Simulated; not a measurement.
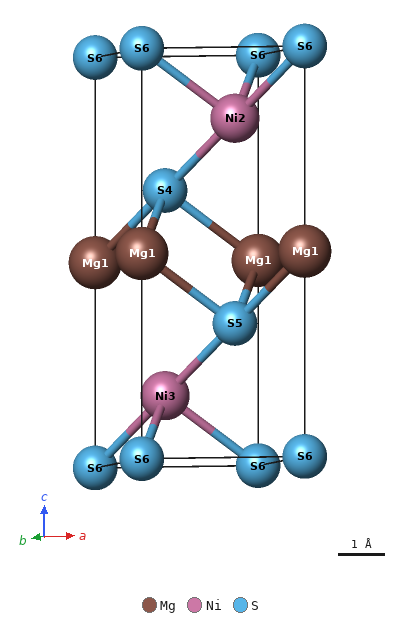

**Figure 1.** The structure as given in the input (ball-and-stick view of the cell of the calculation, seen at an oblique angle; atoms are numbered from 1 in the order of the input). Near neighbours in the crystal (not all of them lie inside the picture): Mg has 6 S at 2.62 Å; Ni has 6 S at 2.62 Å; S has 3 Mg at 2.62 Å and 3 Ni at 2.62 Å; S has 6 Ni at 2.62 Å.

## Run report: MgNi₂S₃, geometry relaxation (part 1 of 2)

MgNi₂S₃ (P-3m1, 6 atoms in the cell), computed with DFT PBE, scalar-relativistic, plane waves, PAW, spin-polarised.

The structure was made by a generator, so it may or may not be a known phase. Figures and captions count atoms from 1; the log counts them from 0 in places.

**The input**
```yaml
crystal:
  lattice:
    - [3.70535732, 0.0, 0.0]
    - [-1.85267866, 3.20893357, 0.0]
    - [0.0, 0.0, 9.07623475]
  atoms:
    - { symbol: Mg, position: [0.0, 0.0, 0.5] }
    - { symbol: Ni, position: [0.66666667, 0.33333333, 0.83333333], spin: 2.0 }
    - { symbol: Ni, position: [0.33333333, 0.66666667, 0.16666667], spin: 2.0 }
    - { symbol: S, position: [0.33333333, 0.66666667, 0.66666667] }
    - { symbol: S, position: [0.66666667, 0.33333333, 0.33333333] }
    - { symbol: S, position: [0.0, 0.0, 0.0] }
basis:
  ecutwfc: 420
kpoints:
  mp_grid: { grid: [6, 6, 2] }
hamiltonian:
  xc: pbe
scf:
  occupations: { method: gaussian, width: 0.1 }
  lower_state_search: "off"
output:
  forces: true
  stress: true
  eigenvalues: true
  populations: true
magnetization:
  spin_polarized: true
relax:
  adjacent_minimum: "off"
  f_tol: 0.04
  max_steps: 70
  cell: { stress_tol: 0.4 }
```

Command:
```bash
dft run input.yaml --threads 1 --pin off --max-ram 2560MiB --backend cpu --events-out ev --progress --plain --runs-dir out
```

**Log**
```
Engine: dft, aarch64-unknown-linux-gnu
Pseudopotentials: kind: paw
Pseudopotential: Mg, paw, valence charge 10, recommended cutoff 420 eV (normal), Mg.paw
Pseudopotential: Ni, paw, valence charge 18, recommended cutoff 420 eV (normal), Ni.paw
Pseudopotential: S, paw, valence charge 6, recommended cutoff 420 eV (normal), S.paw
Functional definition: PBE
  parameter kappa = 0.804
  parameter beta = 0.06672455060314922
  exchange = pbe_x(kappa = kappa, mu = beta*pi^2/3)
  correlation = pbe_c(beta = beta)
Crystal: 6 atoms, lattice volume = 107.919 Å³
Basis set: ecut = 420 eV, 2119 PW (Γ), exchange–correlation on 50×50×128 points (8 copies of the dense FFT grid, shifted against one another)
Bands: 41, of which v1, the nominal top of the filled ones, is band 32 counted from 1 (31 counted from 0)
Symmetry: 12 space group operations
Space group: P-3m1 (ITA 164), of the structure as read, at distance tolerance 4.8e-5 Å
Magnetic group: BNS 164.85 (UNI 1315), of the structure as read, at distance tolerance 4.8e-5 Å
k-points: 14 of 72
Non-local potential: Mg, projectors of the file, l = 0: 3, l = 1: 2, l = 2: 1
Non-local potential: Ni, projectors of the file, l = 0: 3, l = 1: 2, l = 2: 3, l = 3: 1
Non-local potential: S, projectors of the file, l = 0: 2, l = 1: 2, l = 2: 2
PAW form: soft (Blöchl's): semilocal exchange-correlation on the pseudo side does not see the compensation charge
PAW one-centre angular grid: Mg, 110 points (default); XC on 64 Gauss nodes
PAW one-centre angular grid: Ni, 590 points (default); XC on 64 Gauss nodes
PAW one-centre angular grid: S, 110 points (default); XC on 64 Gauss nodes
Initial density: superposition of atomic densities (chi_scale 0.1, normalization cell, long waves kept (reshape's long-wave potential 0.70 eV rms))
Starting moments: Σ|m| = 4 μB on 2 of 6 sites
Initial wavefunctions: pseudopotential atomic-orbital guess
Functional: x = pbe(κ = 0.804, μ = 0.2195149727645171), c = pbe(β = 0.06672455060314922)
SCF iter   1: F=—  HF=-16315.500105 eV  |F-HF|=—  |Δ(HF+E_count)|=         —  Δρ=2.09e-1 (↑3.88e-2 ↓2.09e-1)  dr2=5.17e1  dr2_m=1.10e1  M=0.479 μB ∫|m|=0.735 μB  β_m=0.30  ethr=3.10e-3  ⟨swp⟩=6.5  Hψ=4304  notcnv=0
preconditioner: auto → Kerker (q_TF=auto, 2.501 Å⁻¹)  [metal: Δε(μ)=0.073 eV  Ē_g=8.599 eV  σ=0.100 eV  W_gap=0.39  n_scr=36 (ndim 8)  ℏωp=22.6 eV  f_vac=0.000  D(μ)=3.31/eV (n_scr^D=24)]
spin=Collinear: Kerker preconditioning applied to the charge; magnetization (m = ρ↑ − ρ↓) channel mixes plain (no charge-response kernel on spin).
SCF iter   2: F=—  HF=-16313.109607 eV  |F-HF|=—  |Δ(HF+E_count)|=    2.39e0  Δρ=6.68e-2 (↑6.68e-2 ↓6.05e-2)  dr2=1.67e1  dr2_m=2.24e-1  M=4.001 μB ∫|m|=4.052 μB  β_m=0.30  ethr=3.10e-3  ⟨swp⟩=3.1  Hψ=2792  notcnv=0  defer=90
SCF iter   3: F=—  HF=-16311.455597 eV  |F-HF|=—  |Δ(HF+E_count)|=    1.65e0  Δρ=5.31e-2 (↑4.19e-2 ↓5.31e-2)  dr2=3.56e0  dr2_m=1.92e0  M=2.818 μB ∫|m|=2.854 μB  β_m=0.30  ethr=3.10e-3  ⟨swp⟩=2.4  Hψ=2380  notcnv=0  defer=76
Mixer restart at iter 3: flushing history
spin-set hold released at iteration 3 (the charge has settled, or the pull on large starting moments outlasts its swing): the magnetisation degrees of freedom join the quasi-Newton model from the next iteration; the mixer history was flushed
SCF iter   4: F=—  HF=-16311.482304 eV  |F-HF|=—  |Δ(HF+E_count)|=   2.67e-2  Δρ=4.00e-2 (↑3.02e-2 ↓4.00e-2)  dr2=2.38e0  dr2_m=1.04e0  M=2.839 μB ∫|m|=2.870 μB  β_m=0.65  ethr=3.10e-3  ⟨swp⟩=1.7  Hψ=1421  notcnv=0  defer=75
SCF iter   5: F=—  HF=-16311.468269 eV  |F-HF|=—  |Δ(HF+E_count)|=   1.40e-2  Δρ=2.25e-2 (↑4.68e-3 ↓2.25e-2)  dr2=7.83e-1  dr2_m=1.31e-1  M=3.259 μB ∫|m|=3.286 μB  β_m=0.73  ethr=3.10e-3  ⟨swp⟩=2.8  Hψ=1610  notcnv=0  defer=75
SCF iter   6: F=—  HF=-16311.422064 eV  |F-HF|=—  |Δ(HF+E_count)|=   4.62e-2  Δρ=4.80e-3 (↑3.04e-3 ↓4.80e-3)  dr2=2.45e-1  dr2_m=9.25e-3  M=3.087 μB ∫|m|=3.115 μB  β_m=0.86  ethr=1.22e-3  ⟨swp⟩=2.1  Hψ=1524  notcnv=0  defer=69
SCF iter   7: F=—  HF=-16311.393705 eV  |F-HF|=—  |Δ(HF+E_count)|=   2.84e-2  Δρ=2.53e-3 (↑1.43e-3 ↓2.53e-3)  dr2=4.73e-2  dr2_m=6.67e-4  M=3.156 μB ∫|m|=3.189 μB  β_m=0.84  ethr=3.83e-4  ⟨swp⟩=2.1  Hψ=1260  notcnv=0  defer=69
SCF iter   8: F=—  HF=-16311.389965 eV  |F-HF|=—  |Δ(HF+E_count)|=   3.74e-3  Δρ=4.66e-3 (↑1.15e-3 ↓4.66e-3)  dr2=2.81e-2  dr2_m=3.64e-3  M=3.098 μB ∫|m|=3.133 μB  β_m=0.87  ethr=7.38e-5  ⟨swp⟩=2.0  Hψ=1575  notcnv=0  defer=69
SCF iter   9: F=—  HF=-16311.387651 eV  |F-HF|=—  |Δ(HF+E_count)|=   2.31e-3  Δρ=5.14e-4 (↑2.96e-4 ↓5.14e-4)  dr2=1.15e-3  dr2_m=3.18e-5  M=3.140 μB ∫|m|=3.176 μB  β_m=0.81  ethr=4.39e-5  ⟨swp⟩=1.3  Hψ=1247  notcnv=0  defer=69
SCF iter  10: F=—  HF=-16311.387621 eV  |F-HF|=—  |Δ(HF+E_count)|=   3.00e-5  Δρ=4.57e-4 (↑9.66e-5 ↓4.57e-4)  dr2=2.94e-4  dr2_m=4.13e-5  M=3.155 μB ∫|m|=3.191 μB  β_m=0.91  ethr=1.80e-6  ⟨swp⟩=2.0  Hψ=1418  notcnv=0  defer=69
SCF iter  11: F=—  HF=-16311.387623 eV  |F-HF|=—  |Δ(HF+E_count)|=   1.83e-6  Δρ=1.02e-4 (↑4.81e-5 ↓1.02e-4)  dr2=2.32e-5  dr2_m=1.14e-6  M=3.152 μB ∫|m|=3.188 μB  β_m=0.95  ethr=4.59e-7  ⟨swp⟩=2.1  Hψ=1304  notcnv=0  defer=69
SCF iter  12: F=—  HF=-16311.387603 eV  |F-HF|=—  |Δ(HF+E_count)|=   1.97e-5  Δρ=2.29e-5 (↑1.94e-5 ↓2.29e-5)  dr2=2.52e-6  dr2_m=1.30e-8  M=3.153 μB ∫|m|=3.189 μB  β_m=0.98  ethr=3.62e-8  ⟨swp⟩=1.1  Hψ=1104  notcnv=0  defer=69
SCF iter  13: F=—  HF=-16311.387604 eV  |F-HF|=—  |Δ(HF+E_count)|=   6.10e-7  Δρ=1.21e-5 (↑5.87e-6 ↓1.21e-5)  dr2=1.70e-7  dr2_m=5.88e-8  M=3.154 μB ∫|m|=3.190 μB  β_m=0.99  ethr=3.93e-9  ⟨swp⟩=2.2  Hψ=1521  notcnv=0  defer=69
iter 14 did not close the SCF: its close was put off until two iterations running show no level that it waits for move by more than its bar (scf_convergence_deferred on its scf_iter line)
SCF iter  14: F=-16311.387604 eV  HF=-16311.387604 eV  |F-HF|=1.00e-8  |Δ(HF+E_count)|=   4.11e-8  Δρ=4.88e-6 (↑1.83e-6 ↓4.88e-6)  dr2=1.76e-8  dr2_m=9.23e-9  M=3.154 μB ∫|m|=3.190 μB  β_m=0.99  ethr=1.56e-10  ⟨swp⟩=11.0  Hψ=4717  notcnv=0
iter 15 did not close the SCF: its close was put off until two iterations running show no level that it waits for move by more than its bar (scf_convergence_deferred on its scf_iter line)
SCF iter  15: F=-16311.387604 eV  HF=-16311.387604 eV  |F-HF|=3.88e-9  |Δ(HF+E_count)|=   1.05e-9  Δρ=1.99e-6 (↑3.95e-7 ↓1.99e-6)  dr2=4.09e-9  dr2_m=7.78e-10  M=3.154 μB ∫|m|=3.190 μB  β_m=0.99  ethr=2.76e-11  ⟨swp⟩=2.0  Hψ=3389  notcnv=0
SCF iter  16: F=-16311.387604 eV  HF=-16311.387604 eV  |F-HF|=3.97e-10  |Δ(HF+E_count)|=  3.64e-10  Δρ=4.35e-7 (↑2.58e-7 ↓4.35e-7)  dr2=3.82e-10  dr2_m=1.05e-11  M=3.154 μB ∫|m|=3.190 μB  ethr=6.39e-12  ⟨swp⟩=1.8  Hψ=2741  notcnv=0
SCF 1 converged in 16 iterations: F = -16311.387604 eV  dr2 = 3.82e-10
  greatest PAW one-centre occupation: 1.002 electrons in one spin orbital (limit 2), on the Ni atom at site 2 (counted from 0), in its partial waves of l = 1
relax step   1: F+E_penalty+E_count = -16311.38760384 eV  Δ(F+E_penalty+E_count) = +0.000e0 eV  max|allowed force component| = 1.024e0 eV/Å  Δτ_max = 0.0000 Å  P = -10.325 GPa  Ω = 107.919 Å³  (16 SCF iters, dr2 threshold 1.00e-7 eV, accepted)
Crystal: 6 atoms, lattice volume = 95.226 Å³
Basis set: ecut = 420 eV, 1835 PW (Γ), exchange–correlation on 50×50×128 points (8 copies of the dense FFT grid, shifted against one another)
Initial density: handed on by an earlier stage of this run
Starting moments: Σ|m| = 4 μB on 2 of 6 sites; this step starts from the density that it was given
Initial wavefunctions: those handed on with the density
iter 1 solved again at ethr=7.58e-4 eV; its pass at ethr=3.10e-3 eV (dr2=4.85e-1 eV) is discarded
SCF iter   1: F=—  HF=-16312.118045 eV  |F-HF|=—  |Δ(HF+E_count)|=         —  Δρ=3.65e-2 (↑1.58e-2 ↓3.65e-2)  dr2=4.83e-1  dr2_m=5.45e-1  M=2.434 μB ∫|m|=2.467 μB  β_m=0.30  ethr=7.58e-4  ⟨swp⟩=1.0  Hψ=6061  notcnv=0
preconditioner: auto → Kerker (q_TF=auto, 2.553 Å⁻¹)  [metal: Δε(μ)=0.071 eV  Ē_g=8.805 eV  σ=0.100 eV  W_gap=0.34  n_scr=36 (ndim 8)  ℏωp=24.1 eV  f_vac=0.000  D(μ)=4.16/eV (n_scr^D=36)]
spin=Collinear: Kerker preconditioning applied to the charge; magnetization (m = ρ↑ − ρ↓) channel mixes plain (no charge-response kernel on spin).
SCF iter   2: F=—  HF=-16312.170424 eV  |F-HF|=—  |Δ(HF+E_count)|=   5.24e-2  Δρ=1.76e-2 (↑1.76e-2 ↓1.73e-2)  dr2=9.05e-2  dr2_m=2.16e-1  M=2.468 μB ∫|m|=2.500 μB  β_m=0.43  ethr=7.55e-4  ⟨swp⟩=2.0  Hψ=1644  notcnv=0
SCF iter   3: F=—  HF=-16312.253928 eV  |F-HF|=—  |Δ(HF+E_count)|=   8.35e-2  Δρ=2.18e-2 (↑8.06e-3 ↓2.18e-2)  dr2=2.05e-1  dr2_m=1.83e-1  M=2.259 μB ∫|m|=2.289 μB  β_m=0.35  ethr=1.41e-4  ⟨swp⟩=2.0  Hψ=2409  notcnv=0  defer=59
SCF iter   4: F=—  HF=-16312.267867 eV  |F-HF|=—  |Δ(HF+E_count)|=   1.39e-2  Δρ=8.08e-3 (↑8.08e-3 ↓5.63e-3)  dr2=9.69e-3  dr2_m=3.90e-2  M=2.166 μB ∫|m|=2.194 μB  β_m=0.51  ethr=1.41e-4  ⟨swp⟩=2.1  Hψ=1681  notcnv=0  defer=59
SCF iter   5: F=—  HF=-16312.290643 eV  |F-HF|=—  |Δ(HF+E_count)|=   2.28e-2  Δρ=5.73e-3 (↑3.63e-3 ↓5.73e-3)  dr2=5.90e-3  dr2_m=1.85e-2  M=1.769 μB ∫|m|=1.793 μB  β_m=0.64  ethr=1.51e-5  ⟨swp⟩=2.0  Hψ=2017  notcnv=0  defer=68
SCF iter   6: F=—  HF=-16312.306816 eV  |F-HF|=—  |Δ(HF+E_count)|=   1.62e-2  Δρ=4.23e-3 (↑1.64e-3 ↓4.23e-3)  dr2=2.15e-2  dr2_m=2.12e-3  M=1.350 μB ∫|m|=1.369 μB  β_m=0.89  ethr=9.21e-6  ⟨swp⟩=2.0  Hψ=2018  notcnv=0  defer=68
SCF iter   7: F=—  HF=-16312.305225 eV  |F-HF|=—  |Δ(HF+E_count)|=   1.59e-3  Δρ=1.27e-3 (↑1.05e-3 ↓1.27e-3)  dr2=2.79e-4  dr2_m=1.12e-3  M=1.368 μB ∫|m|=1.386 μB  β_m=0.94  ethr=9.21e-6  ⟨swp⟩=2.1  Hψ=1658  notcnv=0  defer=68
SCF iter   8: F=—  HF=-16312.305465 eV  |F-HF|=—  |Δ(HF+E_count)|=   2.40e-4  Δρ=1.48e-3 (↑6.92e-4 ↓1.48e-3)  dr2=1.33e-3  dr2_m=8.96e-4  M=1.280 μB ∫|m|=1.294 μB  β_m=0.94  ethr=4.35e-7  ⟨swp⟩=2.3  Hψ=1997  notcnv=0  defer=68
SCF iter   9: F=—  HF=-16312.305682 eV  |F-HF|=—  |Δ(HF+E_count)|=   2.18e-4  Δρ=1.49e-4 (↑1.06e-4 ↓1.49e-4)  dr2=5.46e-5  dr2_m=3.20e-6  M=1.323 μB ∫|m|=1.338 μB  β_m=0.90  ethr=4.35e-7  ⟨swp⟩=2.0  Hψ=1788  notcnv=0  defer=68
SCF iter  10: F=—  HF=-16312.305363 eV  |F-HF|=—  |Δ(HF+E_count)|=   3.19e-4  Δρ=4.81e-4 (↑2.02e-4 ↓4.81e-4)  dr2=1.31e-4  dr2_m=8.80e-5  M=1.333 μB ∫|m|=1.348 μB  β_m=0.90  ethr=8.54e-8  ⟨swp⟩=2.3  Hψ=1697  notcnv=0  defer=70
SCF iter  11: F=—  HF=-16312.305378 eV  |F-HF|=—  |Δ(HF+E_count)|=   1.49e-5  Δρ=3.26e-5 (↑3.26e-5 ↓1.87e-5)  dr2=2.74e-6  dr2_m=1.45e-7  M=1.323 μB ∫|m|=1.338 μB  β_m=0.95  ethr=8.54e-8  ⟨swp⟩=2.0  Hψ=1576  notcnv=0  defer=70
iter 12 did not close the SCF: its close was put off for a magnetic moment that had not settled (scf_convergence_deferred on its scf_iter line)
SCF iter  12: F=-16312.305378 eV  HF=-16312.305378 eV  |F-HF|=1.80e-7  |Δ(HF+E_count)|=   2.12e-7  Δρ=2.45e-5 (↑2.45e-5 ↓1.66e-5)  dr2=3.31e-7  dr2_m=2.92e-7  M=1.323 μB ∫|m|=1.338 μB  β_m=0.95  ethr=9.37e-10  ⟨swp⟩=8.4  Hψ=5178  notcnv=0
iter 13 did not close the SCF: its close was put off for a magnetic moment that had not settled (scf_convergence_deferred on its scf_iter line)
SCF iter  13: F=-16312.305378 eV  HF=-16312.305378 eV  |F-HF|=1.49e-7  |Δ(HF+E_count)|=   7.33e-8  Δρ=1.18e-5 (↑1.18e-5 ↓5.63e-6)  dr2=1.73e-7  dr2_m=5.71e-8  M=1.322 μB ∫|m|=1.337 μB  β_m=0.89  ethr=5.17e-10  ⟨swp⟩=3.1  Hψ=3810  notcnv=0
SCF iter  14: F=-16312.305378 eV  HF=-16312.305378 eV  |F-HF|=1.81e-8  |Δ(HF+E_count)|=   1.61e-8  Δρ=2.51e-6 (↑2.51e-6 ↓2.08e-6)  dr2=2.08e-8  dr2_m=2.89e-10  M=1.322 μB ∫|m|=1.337 μB  ethr=2.71e-10  ⟨swp⟩=2.1  Hψ=3326  notcnv=0
SCF 2 converged in 14 iterations: F = -16312.305378 eV  dr2 = 2.08e-8
[... from here on the iterations of each SCF are left out, up to the last one ...]
relax step   2: F+E_penalty+E_count = -16312.30537822 eV  Δ(F+E_penalty+E_count) = -9.178e-1 eV  max|allowed force component| = 5.383e-1 eV/Å  Δτ_max = 0.1508 Å  P = -6.146 GPa  Ω = 95.226 Å³  energy of the carried Pulay correction = +2.003e-3 eV  (14 SCF iters, dr2 threshold 6.00e-7 eV, accepted)
Crystal: 6 atoms, lattice volume = 83.848 Å³
Basis set: ecut = 420 eV, 1623 PW (Γ), exchange–correlation on 50×50×128 points (8 copies of the dense FFT grid, shifted against one another)
preconditioner: auto → Kerker (q_TF=auto, 2.608 Å⁻¹)  [metal: Δε(μ)=0.017 eV  Ē_g=9.316 eV  σ=0.100 eV  W_gap=0.10  n_scr=24 (ndim 8)  ℏωp=25.6 eV  f_vac=0.000  D(μ)=4.72/eV (n_scr^D=50)]
spin=Collinear: Kerker preconditioning applied to the charge; magnetization (m = ρ↑ − ρ↓) channel mixes plain (no charge-response kernel on spin).
WARN: the starting moments were not kept: the SCF closed with an absolute magnetisation of 8.9e-6 μB, where they sum to 4 μB in size (2 sites). That is at most 0.1 of that sum. Measured as dr2_m measures the in/out step, that magnetisation stands 8.3e-12 eV from none, at or under the dr2_threshold of 6.0e-7 eV: it is no larger than a step whose dr2_m would equal this threshold. The system may hold no moment; this SCF shows only that its start led to no more than that. This SCF took its magnetisation from the state that an earlier stage of the run handed on, and the starting moments (crystal.atoms[].spin, magnetization.per_species, magnetization.initial_magnetization, or on a non-collinear deck that types none of these the spinor_matrix: blocks that start its atoms; where the total moment is fixed, keep their sum and leave initial_magnetization as it is) reach it only through that state. Under a hybrid functional, moments that its semilocal warm-up loses can be held through it (magnetization.spin_locking: {lock_spins: true, release_at_the_exchange_loop: true}, refused in a deck that types no crystal.atoms[].spin or magnetization.per_species, and beside md: or magnetic_configurations:, beside output.atomic_orbital_hamiltonian at one k-point under exchange of full range, and beside output.current_voltage). To try another start, change the starting moments or, where the run itself opened from a saved state (the deck's checkpoint.read, a session's seed or a resume), run it without that state.
SCF 3 converged in 13 iterations: F = -16312.444292 eV  dr2 = 7.44e-9
relax step   3: F+E_penalty+E_count = -16312.44429187 eV  Δ(F+E_penalty+E_count) = -1.389e-1 eV  max|allowed force component| = 1.989e-1 eV/Å  Δτ_max = 0.1151 Å  P = +6.342 GPa  Ω = 83.848 Å³  energy of the carried Pulay correction = +4.025e-3 eV  (13 SCF iters, dr2 threshold 6.00e-7 eV, accepted)
Crystal: 6 atoms, lattice volume = 88.652 Å³
Basis set: ecut = 420 eV, 1713 PW (Γ), exchange–correlation on 50×50×128 points (8 copies of the dense FFT grid, shifted against one another)
preconditioner: auto → Kerker (q_TF=auto, 2.584 Å⁻¹)  [metal: Δε(μ)=0.012 eV  Ē_g=8.981 eV  σ=0.100 eV  W_gap=0.07  n_scr=36 (ndim 8)  ℏωp=24.9 eV  f_vac=0.000  D(μ)=3.57/eV (n_scr^D=36)]
spin=Collinear: Kerker preconditioning applied to the charge; magnetization (m = ρ↑ − ρ↓) channel mixes plain (no charge-response kernel on spin).
the starting moments were not kept: the SCF closed with an absolute magnetisation of 1.0e-5 μB, where they sum to 4 μB in size (2 sites). That is at most 0.1 of that sum. Measured as dr2_m measures the in/out step, that magnetisation stands 9.4e-11 eV from none, at or under the dr2_threshold of 6.0e-7 eV: it is no larger than a step whose dr2_m would equal this threshold.
SCF 4 converged in 12 iterations: F = -16312.530118 eV  dr2 = 5.27e-9
relax step   4: F+E_penalty+E_count = -16312.53011759 eV  Δ(F+E_penalty+E_count) = -8.583e-2 eV  max|allowed force component| = 7.155e-2 eV/Å  Δτ_max = 0.0259 Å  P = -0.437 GPa  Ω = 88.652 Å³  energy of the carried Pulay correction = +3.143e-3 eV  (12 SCF iters, dr2 threshold 6.00e-7 eV, accepted)
Crystal: 6 atoms, lattice volume = 88.324 Å³
preconditioner: auto → Kerker (q_TF=auto, 2.586 Å⁻¹)  [metal: Δε(μ)=0.024 eV  Ē_g=8.996 eV  σ=0.100 eV  W_gap=0.13  n_scr=36 (ndim 8)  ℏωp=25.0 eV  f_vac=0.000  D(μ)=3.54/eV (n_scr^D=36)]
spin=Collinear: Kerker preconditioning applied to the charge; magnetization (m = ρ↑ − ρ↓) channel mixes plain (no charge-response kernel on spin).
the starting moments were not kept: the SCF closed with an absolute magnetisation of 3.0e-5 μB, where they sum to 4 μB in size (2 sites). That is at most 0.1 of that sum. Measured as dr2_m measures the in/out step, that magnetisation stands 7.2e-10 eV from none, at or under the dr2_threshold of 6.0e-7 eV: it is no larger than a step whose dr2_m would equal this threshold.
SCF 5 converged in 10 iterations: F = -16312.531616 eV  dr2 = 1.85e-10
```

Timing: the PBE cell relaxation behind this (6 atoms in its input) took 54 s on one thread of Arm Neoverse V2, with a peak memory of 0.43 GiB. The host was shared, and the program was a development build.
